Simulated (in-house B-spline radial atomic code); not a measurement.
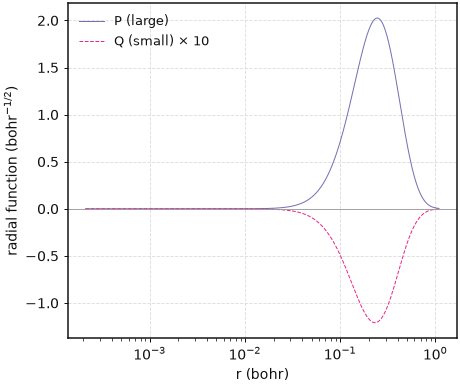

System: Am⁴⁸⁺ (Z = 95, 47 electrons), configuration [Kr] 4d10 4f1 (open shells shared over both j by 2j + 1). Method: Dirac-Coulomb PW91, spherical fractional occupations, Fermi nucleus, basis-set limit; computed with an in-house B-spline radial code.

The plot shows the large and small radial components of one occupied spinor.

### Which spinor (n, l, j) is it?

It is 4f7/2. The spinor has κ = −4: the large component has l = 3 and 0 radial nodes, the small one has l = 4. The small component carries 0.35 % of the norm; ⟨r⟩ = 0.284 bohr and the eigenvalue is −2435 eV. The nodes of P give n − l − 1 and its extent picks the shell; Q has as many nodes as P for κ < 0 and one more for κ > 0.

Cost: the calculation behind this took 1.2 s of wall time on one thread (processor not recorded).
